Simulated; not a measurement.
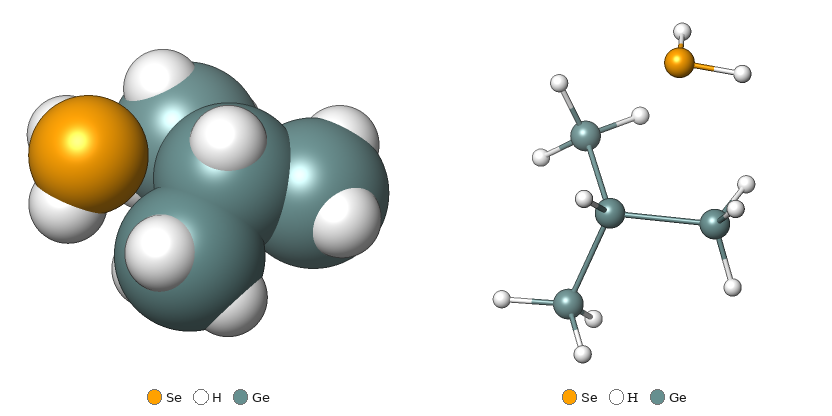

The picture comes from a calculation with the program.

Both panels show the same species.

**What is the molecular formula?**

Ge4H12Se, 17 atoms: 4 germanium, 12 hydrogen and 1 selenium. Judged by distances it falls into 2 fragments: H2Se, Ge4H10.

**What is its SMILES?**

[GeH3][GeH]([GeH3])[GeH3].[SeH2]

**How many bonds of each kind are drawn?**

10 Ge–H, 3 Ge–Ge, 2 Se–H.

Time and hardware: the PBE0-D4/def2-TZVP relaxation behind this (17 atoms in its input) took 25 s (wall time) on one NVIDIA H100 GPU, with 11 threads (processor not recorded). The program was a development build.
